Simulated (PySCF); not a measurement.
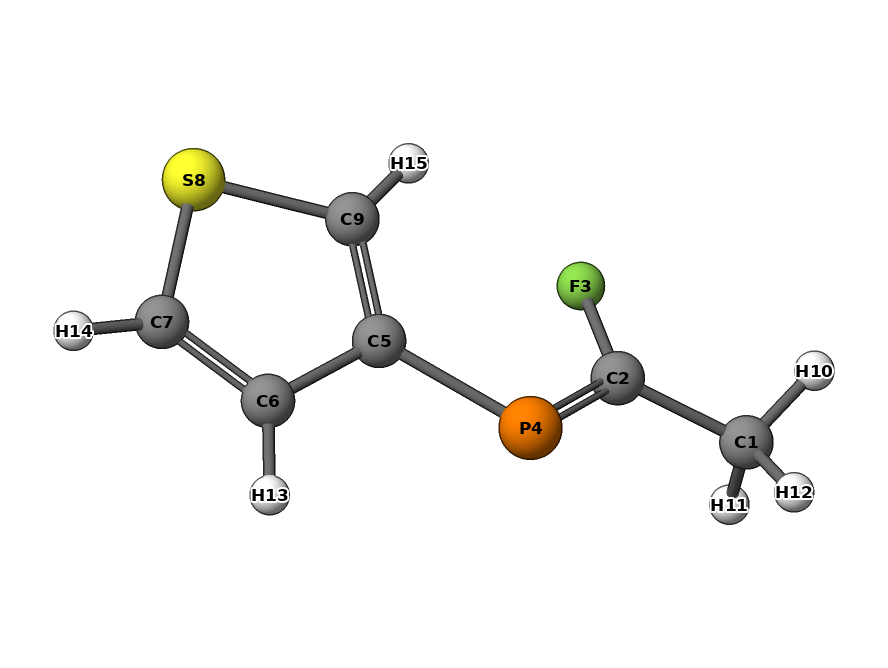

The questions are on isotropic NMR shieldings of the H atoms. Geometry: a frame of a GFN2-xTB molecular-dynamics simulation, not a minimum. Properties computed with GIAO PBE0/pcSseg-1 NMR shielding, non-relativistic, gas phase (PySCF 2.14.0).

**Which H atom is the most shielded (lowest chemical shift)?**

H10 (29.99 ppm).

**Which H atom is the least shielded (highest chemical shift)?**

H14 (24.22 ppm).

**How wide is the range of H shifts?**

5.77 ppm.

Give the isotropic NMR shieldings of the H atoms atom by atom.

| atom | σ (ppm) |
| --- | --- |
| H10 | 29.99 |
| H11 | 29.00 |
| H12 | 29.17 |
| H13 | 24.73 |
| H14 | 24.22 |
| H15 | 24.49 |

The PBE0/pcSseg-1 NMR shielding run behind this (15 atoms in its input) took 75 s of wall time on one thread (processor not recorded).
